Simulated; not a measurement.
# Phonon dispersion of CdCl₂

CdCl₂ (space group Fm3̄m, No. 225), with a = 6.369 Å. Frequencies computed with LDA by linear response on a 4 × 4 × 4 mesh of wavevectors (a plane-wave cutoff of 420 eV and 8 × 8 × 8 k-points), at the computed lattice constants.

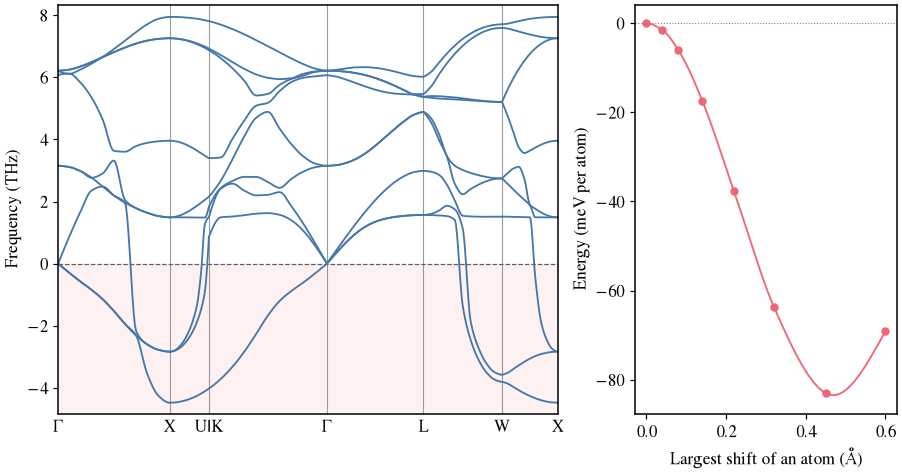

What lies below zero in the plot are imaginary frequencies. Three branches dip below zero; the softest mode has 4.48i THz, at X. In the harmonic approximation the energy therefore falls when the atoms are displaced along that mode, so this structure of CdCl₂ isn't a minimum of the energy with LDA. In it Cl has 100 % of the kinetic energy. The right-hand panel shows the energy as the atoms are moved along this pattern in the fixed cell: it falls to −83.0 meV per atom at a shift of about 0.45 Å and then rises again, one side of a double well. Interpolated over the whole Brillouin zone, roughly 13 % of the modes are imaginary.

This is a hypothetical crystal: its structure was drawn up for calculations, not measured.

Run time: 1.7 min on 4 threads of Intel Xeon Platinum 8488C (Sapphire Rapids), shared host (DFPT phonons, LDA, CdCl2, 3 atoms, k-mesh 8×8×8, cutoff 420 eV, q-mesh 4×4×4).
